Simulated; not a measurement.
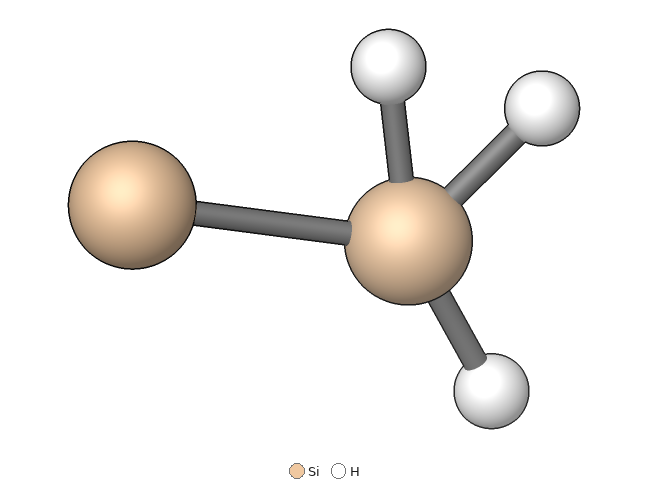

The structure as it stands in the input.

Input file:

```yaml
crystal:
  periodic: [false, false, false]
  atoms:
    - {symbol: Si, position_ang: [-1.547623, 0.846646, 0.034706]}
    - {symbol: Si, position_ang: [0.584967, 0.049138, 0.173192]}
    - {symbol: H, position_ang: [0.622147, 1.402618, 0.601106]}
    - {symbol: H, position_ang: [1.149718, -1.234835, -0.335128]}
    - {symbol: H, position_ang: [1.702745, 0.787459, 0.827447]}
basis:
  gaussian: {orbitals: def2-SVP}
magnetization: {spin_polarized: true, initial_magnetization: 1}
hamiltonian: {xc: pbe, dispersion: d4}
relax: {f_tol: 0.03, max_steps: 250}
```

It was started with:

```sh
dft run in.yaml --threads 2 --pin off --events-out ev --progress --plain --max-ram 4352MiB
```

What the program printed (its end):

```
mean field -15787.97674881 eV, -580.1974440438 hartree, gradient 1.4e-5 eV, S^2 0.755461; 2 other end points of the search recorded, 0 dependent functions left out
the calculation of the forces begins
reference -15787.97677895 eV, -580.1974451513 hartree; 16, 15 occupied and 35, 36 virtual orbitals, 566 factors
Total energy: -15788.06972086 eV, -580.2008607037 hartree
Atom 0 at    -1.395915     0.980664     0.416355 Å, force    -0.003363     0.001519    -0.005836 eV/Å
Atom 1 at     0.642567    -0.003638     0.465151 Å, force     0.010267    -0.001326     0.001654 eV/Å
Atom 2 at     0.248333     1.379924    -0.337951 Å, force     0.001475    -0.007827     0.006336 eV/Å
Atom 3 at     1.222806    -0.905941    -0.604054 Å, force    -0.008978     0.002992    -0.003847 eV/Å
Atom 4 at     1.794163     0.400017     1.361823 Å, force     0.000599     0.004643     0.001693 eV/Å
Dipole moment:     0.172158    -0.125302     0.031590 e Å
```

The calculation behind this (5 atoms in its input) took 6.5 s (wall time) on 2 threads of Arm Neoverse V2. The host was shared, so the time is rough. The program was a development build.
